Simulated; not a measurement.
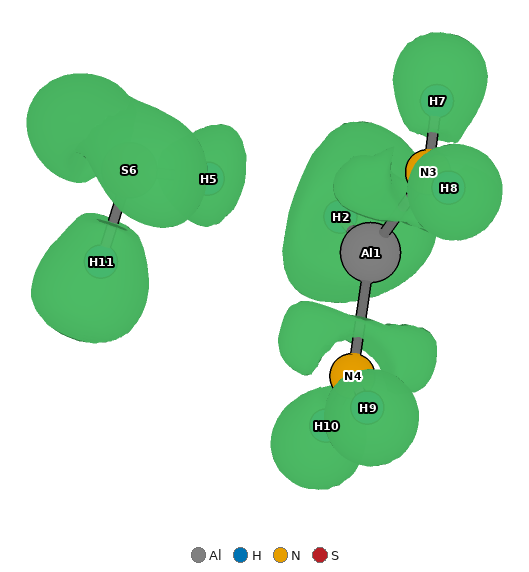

AlH$_{5}$N$_{2}$···H$_{2}$S. Isosurface of the ELF at 0.85 (green), seen at a tilt. Core shells and regions of very low density are left out.

Not at a stationary point (largest force 0.7 eV/Å).

Theory: UKS B3LYP-D4/6-31G*.

```xyz
11

Al    0.2831   -0.6802   -0.0540
H     1.1427   -0.1340   -1.2123
N     1.0293   -0.9793    1.5347
N    -1.4235   -1.0841   -0.3683
H     0.8952    1.7763   -1.1596
S     0.2978    2.8429   -0.5682
H     1.9832   -0.7267    1.7585
H     0.5523   -1.3030    2.3661
H    -2.0907   -1.4218    0.3133
H    -1.8601   -1.0180   -1.2785
H    -0.8092    2.7279   -1.3319
```

Q: What do the ELF domains correspond to?

A: At this value the surface marks out seven regions around hydrogen nuclei, two lobes of the valence shell of N pointing towards Al and one region wrapped around S (its valence shell).

Values along some short contacts:
Al1···H5 (2.76 Å): the ELF dips to about 0.10 between them. Al–N (1.78 Å): the ELF peaks at about 0.90 in the valence shell of N, 0.7 Å from its nucleus, and is about 0.55 at the midpoint.

Cost: the B3LYP-D4/6-31G* relaxation behind this (11 atoms in its input) needed 23 s on 2 threads of Intel Xeon 6975P-C (Granite Rapids), with a peak memory of 0.25 GiB. The host was shared with other jobs. The program was a development build.
